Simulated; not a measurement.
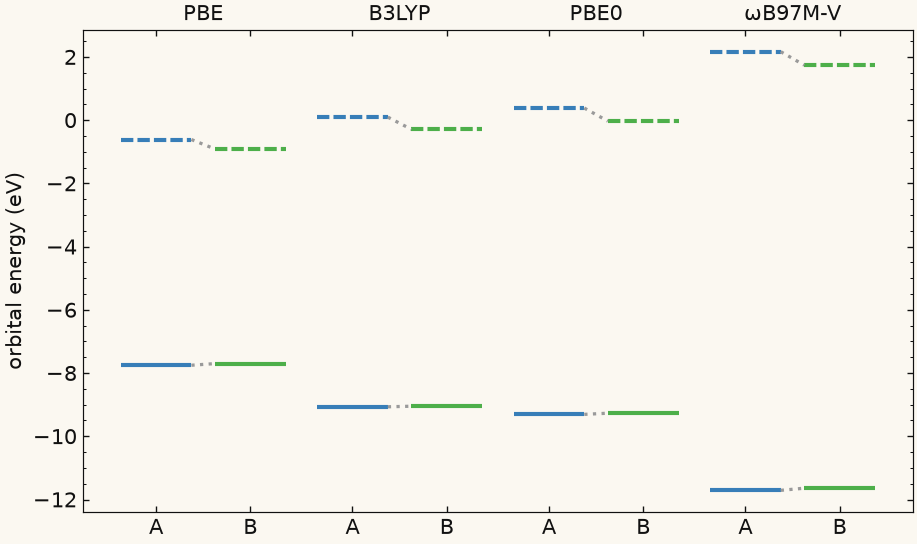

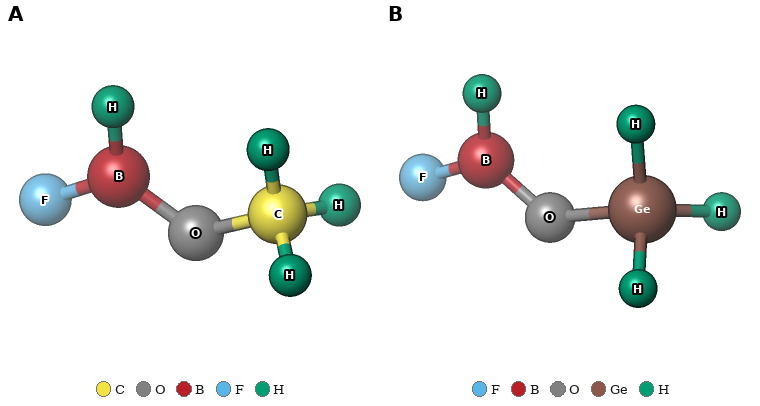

One change: A, CH₄BFO (SMILES COBF), becomes B, BGeH₄OF (SMILES FB[O][GeH3]). CH₃ on O is replaced by GeH₃. HOMO (solid) and LUMO (dashed) computed in def2-TZVPP at PBE0-D4/def2-TZVP geometries, both minima by their frequencies, gas phase. Empty levels above zero depend strongly on the basis.

**What does the change do to HOMO and LUMO?**

PBE: the HOMO rises by 0.05 eV, the LUMO falls by 0.30 eV, and the separation goes from 7.14 to 6.79 eV. B3LYP: the HOMO rises by 0.02 eV, the LUMO falls by 0.39 eV, and the separation goes from 9.16 to 8.76 eV. PBE0: the HOMO rises by 0.04 eV, the LUMO falls by 0.41 eV, and the separation goes from 9.69 to 9.24 eV. ωB97M-V: the HOMO rises by 0.07 eV, the LUMO falls by 0.43 eV, and the separation goes from 13.88 to 13.38 eV.

**Do the functionals agree on the effect?**

They agree on the direction for both levels; the HOMO shift lies between 0.02 and 0.07 eV and the LUMO shift between −0.43 and −0.30 eV, while the separations themselves differ by up to 6.7 eV between functionals.

Known limits of this run: one conformer of each flexible molecule.
